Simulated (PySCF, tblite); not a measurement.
# C₅H₅Br₂N, a complex of two parts: infrared bands, interaction energy, NMR shifts and electronic excitations

Wanted: the infrared bands, interaction energy, NMR shifts and electronic excitations for `BrBr` with `c1ccncc1`.

Programs: tblite 0.8.0 and PySCF 2.14.0. All values are calculated, for the isolated system unless a continuum is named. Atoms count from 0, parts from 1.

## 1. Starting point

13 atoms, charge 0, multiplicity 1; geometry: rigid parts in contact. Parts: 1 = atoms 0–1, `BrBr`, charge 0; 2 = atoms 2–12, `c1ccncc1`, charge 0.

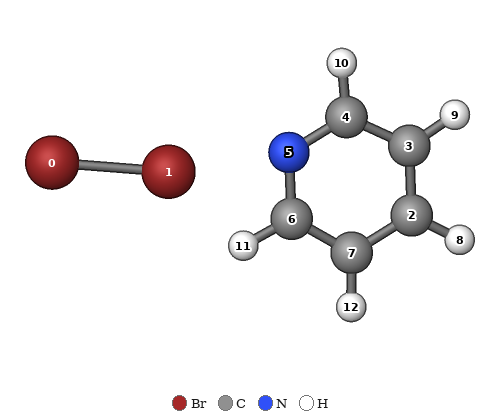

The starting geometry (bromine red, carbon grey, nitrogen blue, hydrogen white), atoms numbered.

## 2. Search for minima with GFN2-xTB

Job settings and geometry (Å):

```
{"job": {"kind": "dock", "xc": "GFN2-xTB", "basis": "xTB"}, "charge": 0, "multiplicity": 1, "parts": [{"atoms": "0-1", "charge": 0, "multiplicity": 1}, {"atoms": "2-12", "charge": 0, "multiplicity": 1}]}
Br     1.140633     0.006155     0.010719
Br    -1.140633    -0.006155    -0.010719
C     -5.924265     0.961103     0.885665
C     -5.763083    -0.132709     1.721111
C     -4.488736    -0.419204     2.187718
N     -3.421593     0.295717     1.876348
C     -3.582289     1.337204     1.078637
C     -4.809800     1.715529     0.555215
H     -6.899632     1.220834     0.499177
H     -6.603863    -0.747319     2.004014
H     -4.309975    -1.261818     2.843207
H     -2.681819     1.893351     0.850943
H     -4.890263     2.575432    -0.092115
```

With the program's defaults for keys left out, this is: GFN2-xTB search for minima from random contacts, gas phase.

Run with:

```console
$ OMP_NUM_THREADS=1 python cluster_run.py task.json out
```

This one command runs all jobs of the session in turn.

Log:

```text
step      E/eV     max force
  0    -661.81236    0.456
  1    -661.81883    0.429
  2    -661.85510    0.564
  3    -661.87426    0.557
  4    -661.89049    0.296
  5    -661.90153    0.243
  6    -661.91099    0.250
  7    -661.91759    0.221
  8    -661.92282    0.190
  9    -661.92696    0.183
 10    -661.92965    0.133
 11    -661.93130    0.119
 12    -661.93249    0.093
 13    -661.93351    0.096
 14    -661.93429    0.075
 15    -661.93491    0.056
 16    -661.93551    0.062
 17    -661.93616    0.064
 18    -661.93679    0.059
 19    -661.93740    0.065
 20    -661.93807    0.060
 21    -661.93881    0.077
 22    -661.93946    0.072
 23    -661.93990    0.047
 24    -661.94018    0.039
 25    -661.94043    0.049
 26    -661.94070    0.048
 27    -661.94097    0.053
 28    -661.94119    0.053
 29    -661.94134    0.041
 30    -661.94145    0.029
 31    -661.94156    0.028
 32    -661.94172    0.043
 33    -661.94196    0.055
 34    -661.94236    0.059
 35    -661.94308    0.079
 36    -661.94481    0.116
 37    -661.94962    0.207
 38    -661.94486    0.113
 39    -661.94095    0.095
 40    -661.94533    0.110
 41    -661.95173    0.196
 42    -661.94540    0.111
 43    -661.94105    0.093
 44    -661.94558    0.110
 45    -661.95238    0.192
 46    -661.94562    0.110
 47    -661.94113    0.093
 48    -661.94565    0.110
 49    -661.95237    0.191
 50    -661.94566    0.111
 51    -661.94119    0.093
 52    -661.94556    0.112
 53    -661.95161    0.196
 54    -661.94558    0.112
 55    -661.94124    0.096
 56    -661.94529    0.115
 57    -661.94937    0.211
 58    -661.94537    0.114
 59    -661.94120    0.112
 60    -661.94497    0.119
 61    -661.94477    0.167
 62    -661.94484    0.127
 63    -661.94478    0.138
 64    -661.94494    0.119
 65    -661.94509    0.112
 66    -661.94607    0.103
 67    -661.94989    0.185
 68    -661.95874    0.394
 69    -661.96469    0.638
 70    -661.95943    0.651
 71    -661.97000    0.687
 72    -661.97639    0.661
 73    -661.99482    0.818
 74    -662.02977    0.509
 75    -662.05325    0.614
 76    -662.11462    0.549
 77    -662.13237    0.364
 78    -662.15130    0.312
 79    -662.16685    0.189
 80    -662.17415    0.194
 81    -662.17777    0.170
 82    -662.18002    0.129
 83    -662.18278    0.127
 84    -662.18522    0.140
 85    -662.18799    0.153
 86    -662.19099    0.159
 87    -662.19435    0.156
 88    -662.19786    0.138
 89    -662.20197    0.209
 90    -662.20763    0.238
 91    -662.21433    0.214
 92    -662.22033    0.210
 93    -662.22479    0.181
 94    -662.22828    0.160
 95    -662.23196    0.157
 96    -662.23687    0.212
 97    -662.24263    0.221
 98    -662.24850    0.213
 99    -662.25478    0.209
100    -662.26229    0.207
101    -662.27016    0.272
102    -662.27638    0.227
103    -662.28056    0.175
104    -662.28352    0.127
105    -662.28598    0.135
106    -662.28842    0.123
107    -662.29080    0.085
108    -662.28826    0.380
109    -662.29179    0.079
110    -662.29211    0.058
111    -662.29268    0.056
112    -662.29293    0.046
113    -662.29316    0.031
114    -662.29330    0.033
115    -662.29343    0.037
116    -662.29359    0.038
117    -662.29384    0.038
118    -662.29418    0.048
119    -662.29465    0.054
120    -662.29535    0.071
121    -662.29636    0.082
122    -662.29758    0.082
123    -662.29873    0.083
124    -662.29971    0.080
125    -662.30069    0.089
126    -662.30192    0.103
127    -662.30330    0.117
128    -662.30408    0.128
129    -662.30546    0.132
130    -662.30648    0.099
131    -662.30790    0.082
132    -662.30891    0.081
133    -662.30959    0.051
134    -662.30987    0.038
135    -662.31001    0.047
136    -662.31015    0.042
137    -662.31025    0.021
138    -662.31029    0.015

distinct minima (kcal/mol above the lowest): 0.00 6.34 7.91
binding energy -10.006 kcal/mol
```

Run time: 7.4 s. Hardware: 1 thread of Intel Xeon Platinum 8488C, shared host.

Step by step: (the energy doesn't fall at every step)

```tsv
step	energy from step 0 (eV)	largest force (eV/Å)
0	0.0000	0.4562
5	-0.0892	0.2427
10	-0.1173	0.1328
15	-0.1225	0.0562
20	-0.1257	0.0603
25	-0.1281	0.0490
30	-0.1291	0.0287
35	-0.1307	0.0787
40	-0.1330	0.1097
45	-0.1400	0.1917
50	-0.1333	0.1104
55	-0.1289	0.0963
60	-0.1326	0.1186
65	-0.1327	0.1113
70	-0.1471	0.6507
75	-0.2409	0.6147
80	-0.3618	0.1937
85	-0.3756	0.1534
90	-0.3953	0.2372
95	-0.4196	0.1569
100	-0.4499	0.2070
105	-0.4736	0.1349
110	-0.4797	0.0580
115	-0.4811	0.0375
120	-0.4830	0.0710
125	-0.4883	0.0890
130	-0.4941	0.0989
135	-0.4977	0.0468
138	-0.4979	0.0152
```

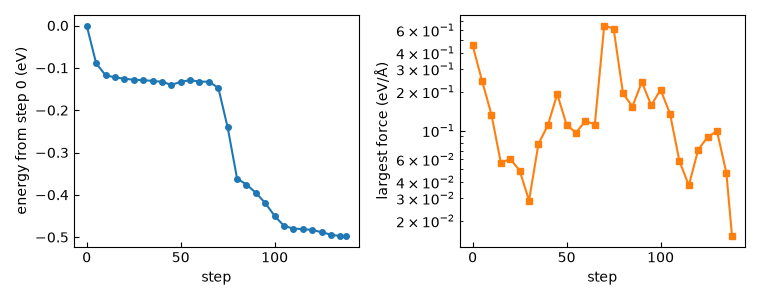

Energy and largest force along the relaxation.

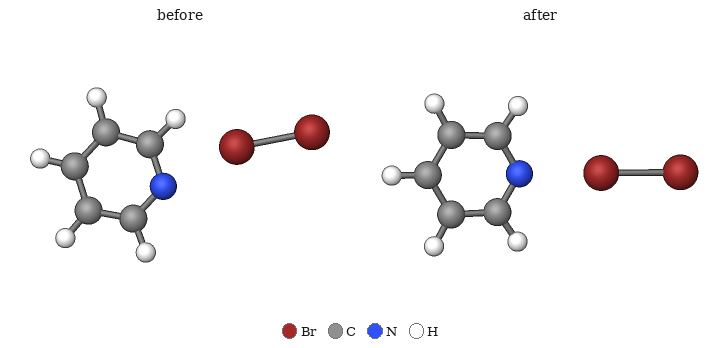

The geometry before (left) and after (right).

Distances of close pairs at the start and the end, largest changes first:

```tsv
bond	before (Å)	after (Å)	change (Å)
Br0–Br1	2.281	2.374	+0.093
C4–N5	1.322	1.319	-0.003
N5–C6	1.322	1.319	-0.002
C4–H10	1.082	1.080	-0.002
C6–H11	1.083	1.081	-0.002
C3–C4	1.387	1.385	-0.002
C6–C7	1.387	1.386	-0.001
C7–H12	1.079	1.078	-0.001
```

Contacts between the parts in the structure taken on (a selection, picked against the atoms' radii; other short pairs can be missing):

```tsv
atoms	distance (Å)	kind (by distance and angle)	angle (°)
Br1···N5	2.45	halogen bond	180
```

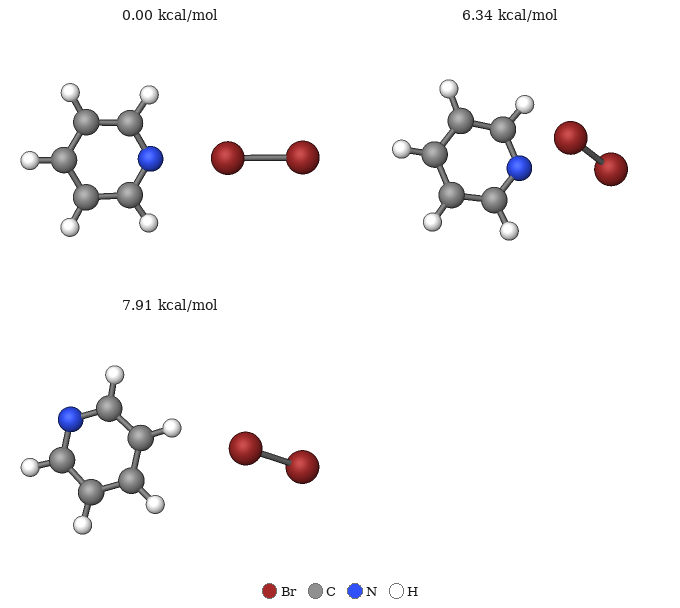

The minima found from 4 starts, with xTB energies counted from the lowest.

## 3. Infrared spectrum: GFN2-xTB

Job settings and geometry (Å):

```
{"job": {"kind": "ir", "xc": "GFN2-xTB", "basis": "xTB"}, "charge": 0, "multiplicity": 1, "parts": [{"atoms": "0-1", "charge": 0, "multiplicity": 1}, {"atoms": "2-12", "charge": 0, "multiplicity": 1}]}
Br     1.310437    -0.757805     0.862337
Br    -0.992369    -0.189412     0.963135
C     -6.029729     1.042868     1.201583
C     -5.585370    -0.195875     1.638879
C     -4.232081    -0.478787     1.549812
N     -3.366875     0.393216     1.068961
C     -3.775166     1.575755     0.650287
C     -5.109029     1.948197     0.695808
H     -7.077682     1.298379     1.254186
H     -6.269196    -0.927691     2.038438
H     -3.823612    -1.425976     1.870853
H     -3.007986     2.234867     0.270020
H     -5.416658     2.920382     0.345622
```

Method: GFN2-xTB harmonic vibrations, gas phase.

Log:

```text
mode    cm-1     km/mol
  1      27.7      0.03
  2      39.1      0.19
  3     110.0      3.26
  4     122.7     76.99
  5     131.6      1.77
  6     223.9     68.81
  7     338.4      0.01
  8     384.0      4.80
  9     600.3     76.61
 10     612.7      0.11
 11     678.4     15.99
 12     729.2     13.10
 13     890.2      0.02
 14     912.2      0.59
 15     923.7      0.02
 16     939.2      0.01
 17     983.8     40.31
 18    1083.6     18.94
 19    1099.2     29.67
 20    1099.6     68.54
 21    1163.1      0.04
 22    1192.9    133.83
 23    1264.1      5.66
 24    1301.0      6.06
 25    1415.0     13.95
 26    1441.6     39.25
 27    1577.7     46.32
 28    1579.5      3.29
 29    3080.6     70.62
 30    3083.6     15.19
 31    3086.3     25.49
 32    3106.5     20.60
 33    3109.1     18.30
```

Run time: 1.9 s. Hardware: 1 thread of Intel Xeon Platinum 8488C, shared host; peak memory 0.19 GiB.

The strongest bands and the atoms that carry them:

```tsv
cm⁻¹	km/mol	atoms
123	77.0	Br0 19 %, Br1 14 %, C2 12 %, C7 11 %
224	68.8	Br1 52 %, Br0 48 %
600	76.6	N5 29 %, C2 26 %, C3 11 %, C7 11 %
1100	68.5	H9 34 %, C4 16 %, H11 16 %, N5 10 %
1193	133.8	H10 31 %, H11 31 %, H9 13 %, H12 13 %
3081	70.6	H11 79 %, H10 10 %
```

Strongest bands of the parts alone (cm⁻¹, km/mol): part 1: 270 (0); part 2: 1583 (45), 3056 (32), 3090 (69).

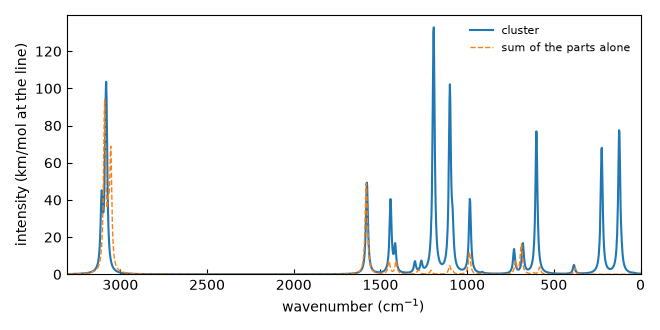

Infrared spectrum, unscaled, lines 14 cm⁻¹ wide, with the parts alone dashed.

On forming the cluster at 298.15 K and 1 atm (harmonic, kcal/mol): zero-point energy +0.72, all enthalpy terms beyond the electronic energy +1.07, −TΔS +9.46.

[end of part 1 of 3]
